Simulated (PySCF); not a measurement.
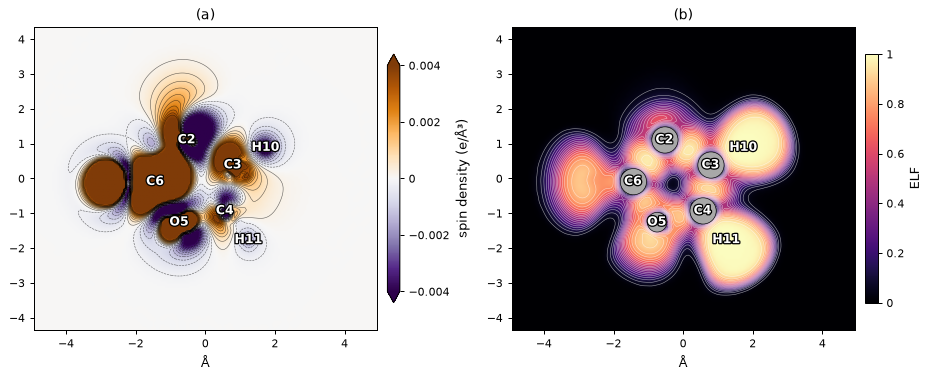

Figure 1: C₄H₄FO₂ (doublet). (a) spin density; (b) electron localisation function on the plane of atoms O5, C4 and H11. Grey discs cover the atomic cores in the ELF map.

Geometry: GFN2-xTB.

Theory: PySCF, UKS B3LYP, pcH-1 on C F H O, non-relativistic, mean-field spin-orbit, GIAO.

```yaml
atoms:
  - { symbol: O, position_ang: [-1.3344, -1.0021, -0.7647] }
  - { symbol: C, position_ang: [-0.5514, -0.4676, 0.2941] }
  - { symbol: C, position_ang: [0.9153, -0.7309, 0.0765] }
  - { symbol: C, position_ang: [1.5390, 0.4360, -0.1153] }
  - { symbol: O, position_ang: [0.7147, 1.5126, -0.0298] }
  - { symbol: C, position_ang: [-0.5018, 1.0374, 0.3307] }
  - { symbol: F, position_ang: [-1.5496, 1.7836, -0.0617] }
  - { symbol: H, position_ang: [-2.2198, -0.6223, -0.7268] }
  - { symbol: H, position_ang: [-0.9133, -0.8895, 1.2496] }
  - { symbol: H, position_ang: [1.3352, -1.7130, 0.0263] }
  - { symbol: H, position_ang: [2.5716, 0.6585, -0.3050] }
```

What does the map show?

Answer.
- The section cuts through C, O and H sites.
- C–C (1.34 Å): the ELF peaks at about 0.95 between the atoms (a multiple bond).
- C–O (1.35 Å): the ELF peaks at about 0.90 between the atoms, as expected for a polar covalent bond.
- C–C (1.51 Å): the ELF peaks at about 0.95 between the atoms; a shared electron pair.
- C–H (1.07 Å): the ELF climbs to about 1 towards the hydrogen, as it does in any bond to H (an ordinary covalent bond to hydrogen).
- The ELF also peaks beside O5 and F7, away from the bonds: non-bonding electrons, paired or unpaired.
- The unpaired spin (1 electron) lies mostly on C6 (about 0.6), O5 (about 0.1) and F7 (about 0.1), in electrons by Hirshfeld's partition.

Timing: the PySCF run behind this (11 atoms in its input) took 29 s on one thread of Arm Neoverse V2, with a peak memory of 0.84 GiB. The host was shared with other jobs, which can slow a run.
